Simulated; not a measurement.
# Does disorder add resistance in series? Pt(111) layers with 75 % Ir

Two lengths of the disordered region are known. What area resistance does the third give?

**Method.** Plane waves with PAW datasets at their recommended cutoffs (420 eV for most), Fermi-Dirac smearing; ballistic transmission by layer matching. The area resistance is RA = A (h/2e²)(1/T − 1/N), with T the zone-mean transmission per spin and N the lead's channels, both averaged over a few energies near the Fermi level; for magnets each spin is taken apart, with h/e², and the two conduct in parallel. Lateral cell 2x2, PBE, a fresh random draw for each length.

The runs, with one result withheld:

| length (Å) | channels N | RA (fΩ m²) |
| --- | --- | --- |
| 9.06 | 6.753 | 0.444 |
| 18.1 | 6.767 | 0.647 |
| 27.2 | 6.773 | ? |

Worked fit:

Ohm's law makes RA linear in the length: the slope is (0.647 − 0.444)/(18.1 − 9.06) = 0.0224 fΩ m² per Å, or 22 µΩ cm. Then 0.647 + 0.0224 × 9.06. Predicted: 0.850 fΩ m².

**The withheld run.**

0.708 fΩ m², so the prediction is 20 % too high. The three lengths together give 15 µΩ cm. Single draws scatter; these runs don't part the causes of the miss, and leave the question open.

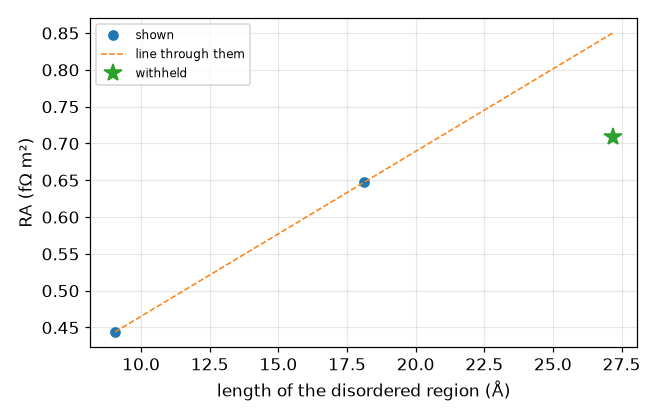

Area resistance against length.

Caveats: The scatterers repeat sideways with the small cell. The slope is a raw one; a model of isotropic scattering puts it 1.04 times the bulk value over these lengths. Atoms sit unrelaxed on the host's lattice, and the pair may not mix at random in practice. Spin-orbit coupling is left out, which matters for Ir and Pt.

Wall times in the study that this comes from, which may hold more runs than are used here (SCF and transmission, PBE, k-mesh 5×5×1, cutoff 420 eV), all on 4 threads of Arm Neoverse V1, shared host:

| formula | atoms | wall time |
| --- | --- | --- |
| Ir3Pt7 | 40 | 7.5 min |
| Ir3Pt4 | 56 | 16 min |
| IrPt | 72 | 28 min |
